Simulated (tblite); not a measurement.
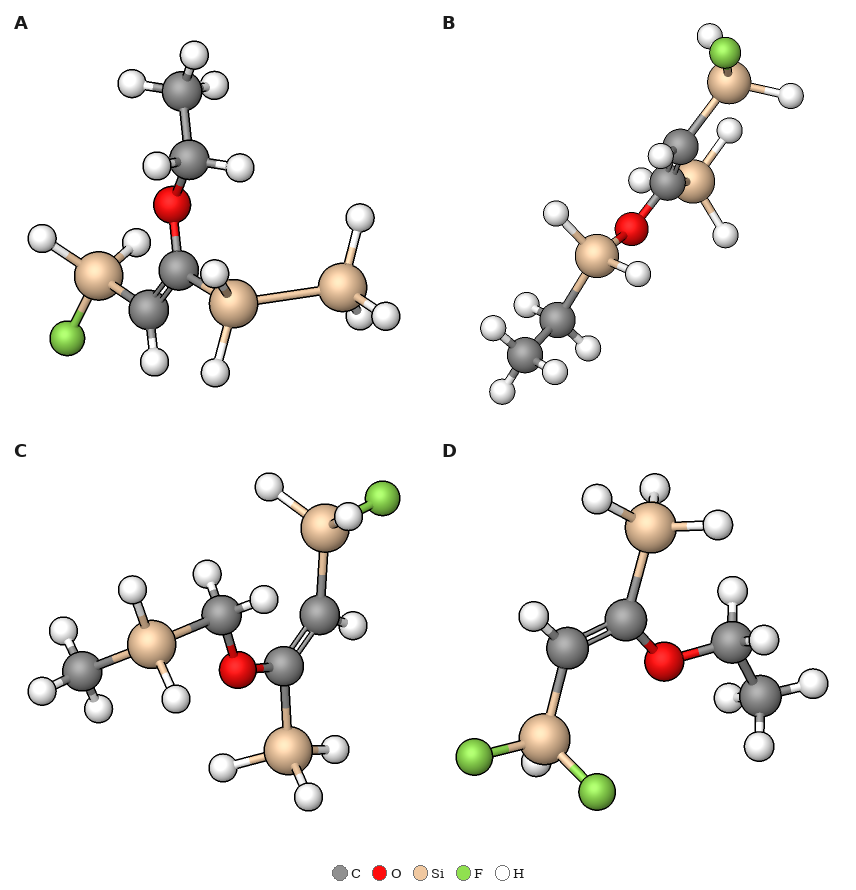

Simulated data, not a measurement (program: tblite).

### Which panel belongs to which SMILES?
(1) CCO/C(=C\[SiH2]F)[SiH2][SiH3]
(2) CC[SiH2]O/C([SiH3])=C/[SiH2]F
(3) C[SiH2]CO/C([SiH3])=C\[SiH2]F
(4) CCO/C([SiH3])=C\[SiH](F)F

A is (1), B is (2), C is (3), D is (4).

Cost: 4 timed runs behind this (inputs of 19 to 22 atoms) took 0.88 to 1.3 s of wall time each, on one thread of Arm Neoverse V1. The hosts were shared with other jobs.
